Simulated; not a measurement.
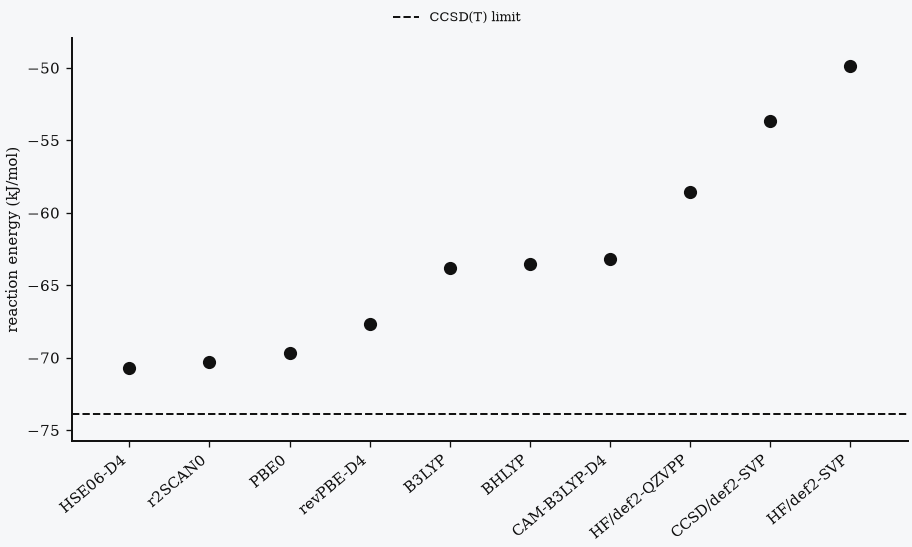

Electronic reaction energy of CH₆Ge ([CH3][GeH3]) + C₂H₅FO (COCF) → C₂H₈Ge ([CH3][GeH2][CH3]) + CH₃FO (OCF) (SMILES in brackets) at several levels (functionals in def2-TZVPP unless a basis is named), isolated molecules at PBE0-D4 triple-zeta geometries, minima by their frequencies, no zero-point or thermal terms. The line is frozen-core CCSD(T) at the basis limit (MP2 extrapolated from triple and quadruple zeta, plus CCSD(T) less MP2 in a smaller set). No dispersion term is added to r2SCAN0, PBE0, B3LYP and BHLYP. The distance of CCSD/def2-SVP and HF/def2-SVP to the limit includes basis error.

Question: What range do the values span, the line included?

Answer: From −73.8 kJ/mol (CCSD(T) limit) to −49.8 kJ/mol (HF/def2-SVP).

Question: Give the values.

Answer:
| level | kJ/mol | less CCSD(T) limit |
| --- | --- | --- |
| HSE06-D4 | −70.7 | 3.1 |
| r2SCAN0 | −70.3 | 3.6 |
| PBE0 | −69.7 | 4.2 |
| revPBE-D4 | −67.7 | 6.2 |
| B3LYP | −63.8 | 10.1 |
| BHLYP | −63.6 | 10.3 |
| CAM-B3LYP-D4 | −63.2 | 10.7 |
| HF/def2-QZVPP | −58.6 | 15.3 |
| CCSD/def2-SVP | −53.7 | 20.2 |
| HF/def2-SVP | −49.8 | 24.0 |
| CCSD(T) limit | −73.8 | 0.0 |

Known limits of this run: no scalar relativity up to krypton; outer-core shells are correlated without core-valence functions, which makes the correlated values less sure; one conformer of each flexible molecule.
